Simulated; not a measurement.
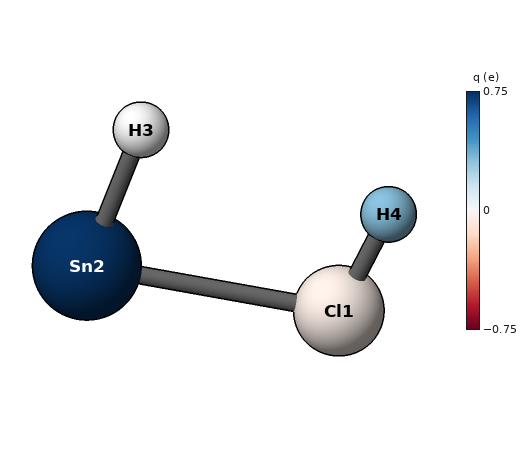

Atoms are coloured by their Mulliken charges. Charge +1, singlet. The computed structure is the end point of a PBE0-D4/def2-TZVP optimisation. No frequency run is at hand to confirm it as a minimum. Properties computed with RKS PBE0-D4/def2-TZVP, core potentials on Sn.

List the Mulliken charges.

```tsv
atom	value (e)
Cl1	−0.06
Sn2	0.74
H3	0.00
H4	0.32
```

Mulliken values depend strongly on the basis set and can even reverse the polarity of a bond.

Run time: the PBE0-D4/def2-TZVP run behind this (4 atoms in its input) took 15 s of wall time on 2 threads of Intel Xeon Platinum 8259CL. The host was shared, so the time is rough. The program was a development build.
